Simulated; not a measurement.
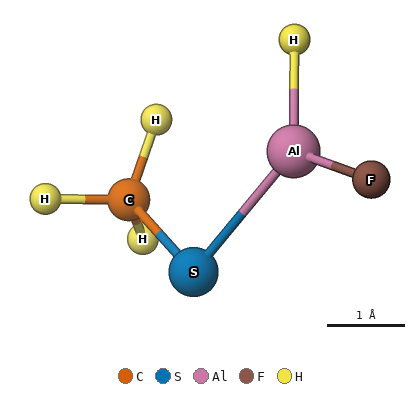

The starting structure (ball-and-stick view, seen at a tilt). Sticks mark near contacts.

Run report: CH$_{4}$AlFS, geometry relaxation

The run: geometry relaxation of CH$_{4}$AlFS. Method and program: RHF/def2-TZVP.

**Input file**
```yaml
crystal:
  periodic: [false, false, false]
  atoms:
    - { symbol: C, position_ang: [-0.695075, 1.168288, -0.20514] }
    - { symbol: S, position_ang: [-1.153664, -0.508979, 0.418353] }
    - { symbol: Al, position_ang: [0.793983, -1.474609, 0.263766] }
    - { symbol: F, position_ang: [0.914142, -3.080701, 0.734049] }
    - { symbol: H, position_ang: [0.374565, 1.238405, -0.487273] }
    - { symbol: H, position_ang: [-1.314118, 1.397084, -1.092941] }
    - { symbol: H, position_ang: [-0.904921, 1.911054, 0.587361] }
    - { symbol: H, position_ang: [2.077287, -0.707541, -0.273975] }
basis:
  gaussian: { orbitals: def2-TZVP }
hamiltonian:
  xc: hf
output:
  forces: true
relax:
  f_tol: 0.003
  max_steps: 120
```

Hardware: 1 thread of Intel Xeon (Granite Rapids), 32 GiB of memory available, shared host.

Run as:
```bash
dft run input.yaml --threads 1 --pin off --max-ram 2560MiB --backend cpu --events-out ev --progress --plain --runs-dir out
```

**The program's output**
```
The last accepted step is kept in [file] (removed where the run ends without a failure and the disk answers)
Engine: dft, x86_64-unknown-linux-gnu
Functional definition: HF
  exchange = exact_x
  correlation = 0
1245 factors; their error is unknown
mean field evaluation 1: about -21202.3198 eV, gradient 3.5e1 eV
mean field evaluation 2: about -21204.2433 eV, gradient 2.3e1 eV
mean field evaluation 4: about -21204.9949 eV, gradient 7.2e-1 eV
mean field evaluation 8: about -21205.2191 eV, gradient 3.8e-1 eV
mean field -21205.21922297 eV, -779.2774330305 hartree, gradient 1.1e-5 eV, S^2 0.000000; 0 other end points of the search recorded, 0 dependent functions left out
the calculation of the forces begins
reference -21205.21922297 eV, -779.2774330305 hartree; 24, 24 occupied and 136, 136 virtual orbitals, 1245 factors
relax step   1: F+E_penalty+E_count = -21205.21922297 eV  Δ(F+E_penalty+E_count) = +0.000e0 eV  max|allowed force component| = 1.439e0 eV/Å  Δτ_max = 0.0000 Å  (35 SCF iters, accepted)
these checks for a lower state are left out or cut short: starts, cluster_reference, orbital_swaps, neighbouring_geometries, increment
1245 factors; their error is unknown
mean field evaluation 16: about -21205.0772 eV, gradient 4.1e-2 eV
mean field -21205.29958653 eV, -779.2803863367 hartree, gradient 2.0e-5 eV, S^2 0.000000; 0 other end points of the search recorded, 0 dependent functions left out
the calculation of the forces begins
reference -21205.29958653 eV, -779.2803863367 hartree; 24, 24 occupied and 136, 136 virtual orbitals, 1245 factors
relax step   2: F+E_penalty+E_count = -21205.29958653 eV  Δ(F+E_penalty+E_count) = -8.036e-2 eV  max|allowed force component| = 8.936e-1 eV/Å  Δτ_max = 0.0945 Å  (31 SCF iters, accepted)
these checks for a lower state are left out or cut short: starts, cluster_reference, orbital_swaps, neighbouring_geometries, increment
1245 factors; their error is unknown
mean field -21205.31896644 eV, -779.2810985353 hartree, gradient 1.1e-5 eV, S^2 0.000000; 0 other end points of the search recorded, 0 dependent functions left out
the calculation of the forces begins
reference -21205.31896644 eV, -779.2810985353 hartree; 24, 24 occupied and 136, 136 virtual orbitals, 1245 factors
relax step   3: F+E_penalty+E_count = -21205.31896644 eV  Δ(F+E_penalty+E_count) = -1.938e-2 eV  max|allowed force component| = 1.565e-1 eV/Å  Δτ_max = 0.0553 Å  (30 SCF iters, accepted)
these checks for a lower state are left out or cut short: starts, cluster_reference, orbital_swaps, neighbouring_geometries, increment
1245 factors; their error is unknown
mean field evaluation 32: about -21205.3200 eV, gradient 1.1e-5 eV
mean field -21205.31999384 eV, -779.2811362915 hartree, gradient 1.1e-5 eV, S^2 0.000000; 0 other end points of the search recorded, 0 dependent functions left out
the calculation of the forces begins
reference -21205.31999384 eV, -779.2811362915 hartree; 24, 24 occupied and 136, 136 virtual orbitals, 1245 factors
relax step   4: F+E_penalty+E_count = -21205.31999384 eV  Δ(F+E_penalty+E_count) = -1.027e-3 eV  max|allowed force component| = 5.284e-2 eV/Å  Δτ_max = 0.0108 Å  (31 SCF iters, accepted)
these checks for a lower state are left out or cut short: starts, cluster_reference, orbital_swaps, neighbouring_geometries, increment
1245 factors; their error is unknown
mean field -21205.32007788 eV, -779.2811393801 hartree, gradient 1.1e-5 eV, S^2 0.000000; 0 other end points of the search recorded, 0 dependent functions left out
the calculation of the forces begins
reference -21205.32007788 eV, -779.2811393801 hartree; 24, 24 occupied and 136, 136 virtual orbitals, 1245 factors
relax step   5: F+E_penalty+E_count = -21205.32007788 eV  Δ(F+E_penalty+E_count) = -8.404e-5 eV  max|allowed force component| = 1.211e-2 eV/Å  Δτ_max = 0.0061 Å  (31 SCF iters, accepted)
these checks for a lower state are left out or cut short: starts, cluster_reference, orbital_swaps, neighbouring_geometries, increment
1245 factors; their error is unknown
mean field -21205.32009611 eV, -779.2811400500 hartree, gradient 1.1e-5 eV, S^2 0.000000; 0 other end points of the search recorded, 0 dependent functions left out
the calculation of the forces begins
reference -21205.32009611 eV, -779.2811400500 hartree; 24, 24 occupied and 136, 136 virtual orbitals, 1245 factors
relax step   6: F+E_penalty+E_count = -21205.32009611 eV  Δ(F+E_penalty+E_count) = -1.823e-5 eV  max|allowed force component| = 4.375e-3 eV/Å  Δτ_max = 0.0052 Å  (31 SCF iters, accepted)
these checks for a lower state are left out or cut short: starts, cluster_reference, orbital_swaps, neighbouring_geometries, increment
1245 factors; their error is unknown
mean field -21205.32010000 eV, -779.2811401928 hartree, gradient 1.1e-5 eV, S^2 0.000000; 0 other end points of the search recorded, 0 dependent functions left out
the calculation of the forces begins
reference -21205.32010000 eV, -779.2811401928 hartree; 24, 24 occupied and 136, 136 virtual orbitals, 1245 factors
relax step   7: F+E_penalty+E_count = -21205.32010000 eV  Δ(F+E_penalty+E_count) = -3.887e-6 eV  max|allowed force component| = 1.126e-3 eV/Å  Δτ_max = 0.0027 Å  (32 SCF iters, accepted)
1245 factors; their error is unknown
mean field evaluation 64: about -21205.3200 eV, gradient 3.8e-1 eV
```

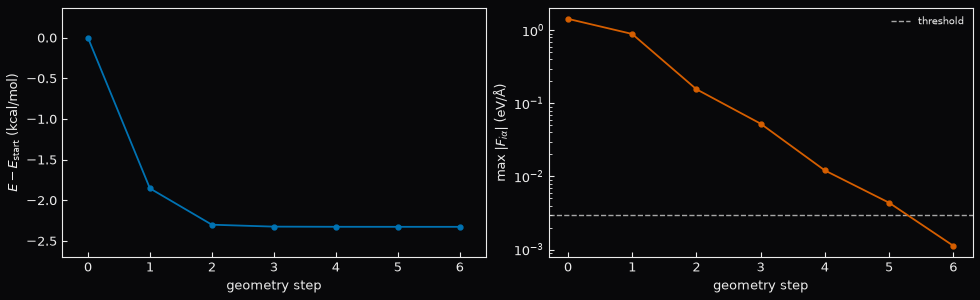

Progress of the relaxation, step by step (the first geometry is step 0 here and step 1 in the log).

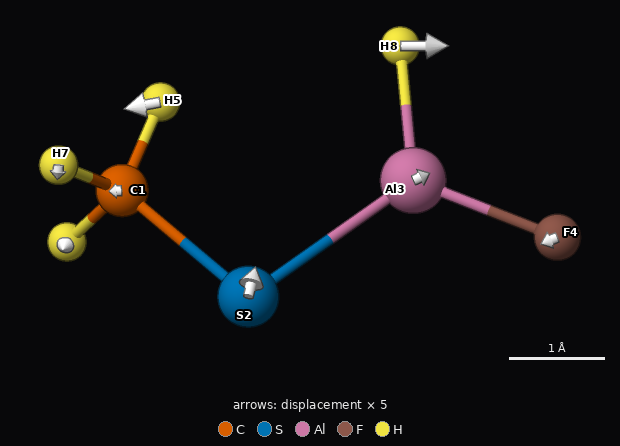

The starting structure with the displacements as white arrows, magnified 5 times (ball-and-stick view, seen at a tilt). The two geometries are laid on each other by the best rigid fit. The largest move after the best rigid fit is that of H8, 0.10 Å. Largest moves by element: H 0.10 Å, S 0.07 Å, Al 0.04 Å, F 0.04 Å, C 0.03 Å. Distances before and after: Al3–F4 1.678 → 1.626 Å, C1–H5 1.108 → 1.080 Å, Al3–H8 1.589 → 1.563 Å, C1–S2 1.847 → 1.831 Å. Among the angles that change: C1–S2–Al3 99.0° → 103.1°. The energy falls by 2.33 kcal/mol in 6 geometry steps. The largest force component goes from 1.4 to 0.0011 eV/Å. (Atoms are counted from 1 in the order of the input.)

```
mean field -21205.32010000 eV, -779.2811401928 hartree, gradient 1.1e-5 eV, S^2 0.000000; 1 other end points of the search recorded, 0 dependent functions left out
the calculation of the forces begins
reference -21205.32010000 eV, -779.2811401928 hartree; 24, 24 occupied and 136, 136 virtual orbitals, 1245 factors
Total energy: -21205.32010000 eV, -779.2811401928 hartree
Atom 0 at    -0.710139     1.193357    -0.209914 Å, force     0.000141     0.000181    -0.000179 eV/Å
Atom 1 at    -1.085010    -0.493282     0.395426 Å, force    -0.000709     0.000111     0.000386 eV/Å
Atom 2 at     0.826174    -1.499347     0.264553 Å, force     0.001126    -0.000304    -0.000230 eV/Å
Atom 3 at     0.883259    -3.055193     0.732993 Å, force    -0.000140     0.000039    -0.000118 eV/Å
Atom 4 at     0.325101     1.300732    -0.498749 Å, force     0.000037     0.000068     0.000186 eV/Å
Atom 5 at    -1.338326     1.397730    -1.063497 Å, force     0.000052    -0.000173    -0.000057 eV/Å
Atom 6 at    -0.933053     1.897942     0.576749 Å, force    -0.000160     0.000197    -0.000077 eV/Å
Atom 7 at     2.124192    -0.798937    -0.253362 Å, force    -0.000348    -0.000118     0.000088 eV/Å
Dipole moment:     0.135408     0.526221    -0.193393 e Å
```

**Trajectory as extended XYZ (Å, eV, eV/Å), 7 frames, from step=1 to step=7**
```
8
Properties=species:S:1:pos:R:3:forces:R:3 step=1 energy=-21205.21922
C    -0.6951    1.1683   -0.2051    0.0247   0.6715  -0.2131
S    -1.1537   -0.5090    0.4184    0.4974   0.2109  -0.1800
Al    0.7940   -1.4746    0.2638    0.1281  -1.1888   0.3386
F     0.9141   -3.0807    0.7340   -0.0898   1.4389  -0.4257
H     0.3746    1.2384   -0.4873   -0.9372  -0.0793   0.2525
H    -1.3141    1.3971   -1.0929    0.5132  -0.1936   0.7447
H    -0.9049    1.9111    0.5874    0.1705  -0.6244  -0.6616
H     2.0773   -0.7075   -0.2740   -0.3068  -0.2351   0.1447
8
Properties=species:S:1:pos:R:3:forces:R:3 step=2 energy=-21205.29959
C    -0.7140    1.2024   -0.2113    0.1299   0.0714  -0.0531
S    -1.0809   -0.4964    0.3981   -0.0171   0.1867  -0.0529
Al    0.8266   -1.5121    0.2681    0.0480  -0.7545   0.2203
F     0.9013   -3.0972    0.7413   -0.0661   0.8936  -0.2606
H     0.3284    1.3160   -0.5004   -0.2506  -0.0563   0.0784
H    -1.3415    1.4089   -1.0730    0.1070  -0.0985   0.1994
H    -0.9394    1.9148    0.5765    0.0241  -0.2012  -0.1392
H     2.1118   -0.7934   -0.2551    0.0246  -0.0413   0.0078
8
Properties=species:S:1:pos:R:3:forces:R:3 step=3 energy=-21205.31897
C    -0.7086    1.1931   -0.2095   -0.0484  -0.1288   0.0496
S    -1.0870   -0.4941    0.3979    0.0172   0.0418  -0.0174
Al    0.8264   -1.4904    0.2597   -0.0385  -0.1565   0.0649
F     0.8783   -3.0475    0.7335    0.0105   0.0615  -0.0248
H     0.3260    1.2976   -0.4932    0.0710   0.0235  -0.0245
H    -1.3340    1.3924   -1.0632   -0.0398   0.0392  -0.0738
H    -0.9355    1.8942    0.5758   -0.0102   0.0764   0.0507
H     2.1265   -0.8023   -0.2569    0.0383   0.0429  -0.0246
8
Properties=species:S:1:pos:R:3:forces:R:3 step=4 energy=-21205.31999
C    -0.7104    1.1949   -0.2101   -0.0046  -0.0528   0.0200
S    -1.0833   -0.4924    0.4002   -0.0047   0.0360  -0.0071
Al    0.8271   -1.4978    0.2668   -0.0028  -0.0377  -0.0069
F     0.8821   -3.0563    0.7285    0.0000   0.0157   0.0029
H     0.3252    1.3021   -0.4964    0.0102   0.0069  -0.0046
H    -1.3371    1.3943   -1.0653   -0.0069   0.0062  -0.0104
H    -0.9365    1.9000    0.5745   -0.0026   0.0128   0.0064
H     2.1251   -0.8018   -0.2541    0.0114   0.0129  -0.0002
8
Properties=species:S:1:pos:R:3:forces:R:3 step=5 energy=-21205.32008
C    -0.7105    1.1934   -0.2101   -0.0033   0.0116  -0.0086
S    -1.0842   -0.4921    0.3975    0.0027  -0.0121   0.0006
Al    0.8264   -1.4998    0.2639    0.0000   0.0044   0.0089
F     0.8824   -3.0564    0.7300   -0.0016  -0.0003  -0.0021
H     0.3239    1.3009   -0.5017    0.0030  -0.0017   0.0025
H    -1.3405    1.3967   -1.0626    0.0011   0.0002   0.0028
H    -0.9318    1.8992    0.5760    0.0006  -0.0017   0.0001
H     2.1263   -0.7989   -0.2488   -0.0027  -0.0004  -0.0042
8
Properties=species:S:1:pos:R:3:forces:R:3 step=6 energy=-21205.32010
C    -0.7102    1.1934   -0.2100   -0.0007  -0.0027  -0.0044
S    -1.0855   -0.4941    0.3928    0.0011   0.0009   0.0018
Al    0.8264   -1.4994    0.2647   -0.0021   0.0009  -0.0009
F     0.8834   -3.0548    0.7345    0.0004  -0.0006  -0.0002
H     0.3247    1.3005   -0.5002    0.0000   0.0004   0.0007
H    -1.3394    1.3993   -1.0625    0.0008   0.0004   0.0008
H    -0.9317    1.8970    0.5779   -0.0003   0.0005   0.0016
H     2.1244   -0.7990   -0.2531    0.0007   0.0002   0.0006
8
Properties=species:S:1:pos:R:3:forces:R:3 step=7 energy=-21205.32010
C    -0.7101    1.1934   -0.2099    0.0001   0.0002  -0.0002
S    -1.0850   -0.4933    0.3954   -0.0007   0.0001   0.0004
Al    0.8262   -1.4993    0.2646    0.0011  -0.0003  -0.0002
F     0.8833   -3.0552    0.7330   -0.0001   0.0000  -0.0001
H     0.3251    1.3007   -0.4987    0.0000   0.0001   0.0002
H    -1.3383    1.3977   -1.0635    0.0001  -0.0002  -0.0001
H    -0.9331    1.8979    0.5767   -0.0002   0.0002  -0.0001
H     2.1242   -0.7989   -0.2534   -0.0003  -0.0001   0.0001
```

**Key numbers**

- outcome: converged
- total energy: −21205.3201 eV
- mean-field energy: −21205.3201 eV
- largest force (length of the vector) at the end: 0.001 eV/Å
- wall time: 20 s
- peak memory: 0.33 GiB
